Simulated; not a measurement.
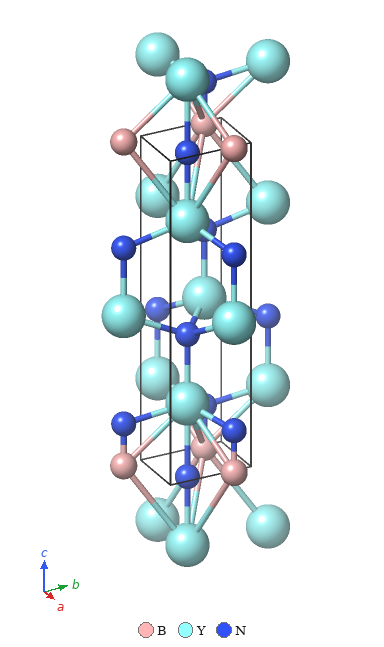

Shown here is a ball-and-stick view of the crystal, taken slightly off an axis. The wireframe shows the conventional unit cell. Every bond is drawn to its end, so some atoms lie outside the box.

Y$_{3}$BN$_{4}$, space group P3m1 (No. 156), a = 3.685 Å, b = 3.685 Å, c = 10.732 Å, α = 90.00°, β = 90.00°, γ = 120.00°. The model was built from a structure type filled with these elements by a generator (whether the compound takes this form wasn't checked). Earlier steps of the study, as a rule a relaxation of our own, may have changed the cell and positions, so they can lie some per cent off the listed ones. It was run through an electronic-structure code as a DFT input.

This one geometry was computed with an electronic-structure code (DFT, plane waves, PAW) at five levels of theory: r2SCAN, PBE0, PBE, HSE06 and PBE with spin-orbit coupling. It was relaxed beforehand with r2SCAN.

Q: Which level gives the highest pressure at this volume, and what does that say about its equilibrium volume?

A: Highest: PBE (1.1 GPa) and PBE with spin-orbit coupling (1.1 GPa), which points to the largest equilibrium volume. Lowest, with the smallest volume: PBE0 (-1.5 GPa) and HSE06 (-1.5 GPa). Levels within 0.5 GPa of each other can't be told apart.

Q: How does the band gap change with the level of theory?

A: PBE with spin-orbit coupling: a gap of 0.43 eV, indirect; PBE: a gap of 0.43 eV, indirect; r2SCAN: a gap of 0.56 eV, indirect; HSE06: a gap of 1.08 eV, indirect; PBE0: a gap of 1.72 eV, indirect.

Q: Collect the results in a table.

A:
| level | cutoff (eV) | k-mesh of the run's cell | gap (eV) | pressure (GPa) |
| --- | --- | --- | --- | --- |
| r2SCAN | 500 | 12×12×4 | 0.56 | 0.0 |
| PBE0 | 420 | 6×6×2 | 1.72 | -1.5 |
| PBE | 420 | 12×12×4 | 0.43 | 1.1 |
| HSE06 | 420 | 6×6×2 | 1.08 | -1.5 |
| PBE with spin-orbit coupling | 420 | 12×12×4 | 0.43 | 1.1 |

Gaps are taken on the k-mesh, the band path or extra points of each run.

Time and hardware: 5 timed runs behind this (inputs of 8 atoms) took 14 s to 2.2 min of wall time each (median 64 s), on 4 threads of Intel Xeon Platinum 8259CL (Skylake/Cascade Lake). Of these: PBE band structure, 14 s; r2SCAN single point, 19 s; PBE0 single point, 2 min; HSE06 single point, 2.2 min. Launch command: `dft run input.yaml --threads 4 --pin off --max-ram 6451MiB --backend cpu --events-out ev --progress --plain --runs-dir out`. The times give a sense of scale, and aren't a controlled comparison. The hosts were shared, and the program was a development build.
